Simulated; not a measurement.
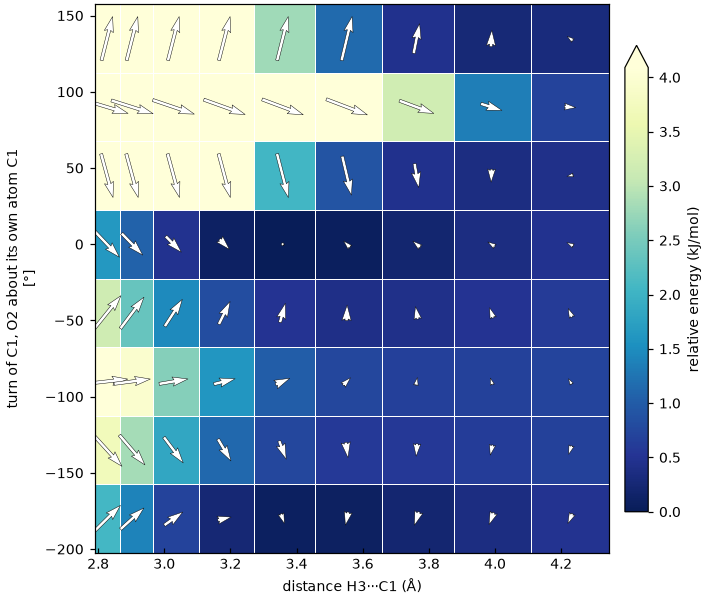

Energy landscape of the pair CO···H₂. The turn is about an axis along (−0.42, −0.91, −0.00) in the frame of the relaxed pair, normal to the line between the partners. First axis: distance H3···C1. Second axis: turn of C1, O2 about its own atom C1. The scan uses a 9 × 8 grid. Points are written as (first, second). Energies: kJ/mol, counted from the lowest grid point. Energies and slopes of some neighbouring points disagree (a jump in structure or state, or too coarse a mesh). All numbers below come from RKS wB97X-V/def2-TZVPD.

Drawn: one coloured cell a grid point, arrows along the force (downhill), their lengths compressed, one colour for all values above the top of the scale. 

What does the map say about the system?

The lowest grid point is at (3.358 Å, 0°). Some other grid points that lie below all their computed neighbours, which need not make them true minima: (3.358 Å, −180°) (0.08 kJ/mol higher). The highest grid point, (2.827 Å, 90°), lies 105.8 kJ/mol above the lowest.

The input of one point:

```yaml
crystal:
  periodic: [false, false, false]
  atoms:
    - { symbol: C, position_ang: [-0.419281, 0.207635, -1.651232] }
    - { symbol: O, position_ang: [0.582569, -0.274394, -1.829744] }
    - { symbol: H, position_ang: [-0.416551, 0.190764, 1.706725] }
    - { symbol: H, position_ang: [0.253276, -0.124082, 1.789627] }
basis:
  gaussian: { orbitals: def2-TZVPD }
hamiltonian:
  xc: { name: wB97X-V }
output:
  forces: true
```

The whole map (72 points run) took 8.8 min on 1 thread of AMD EPYC 7R43 64-Core Processor (Zen 3), with other jobs on the host.
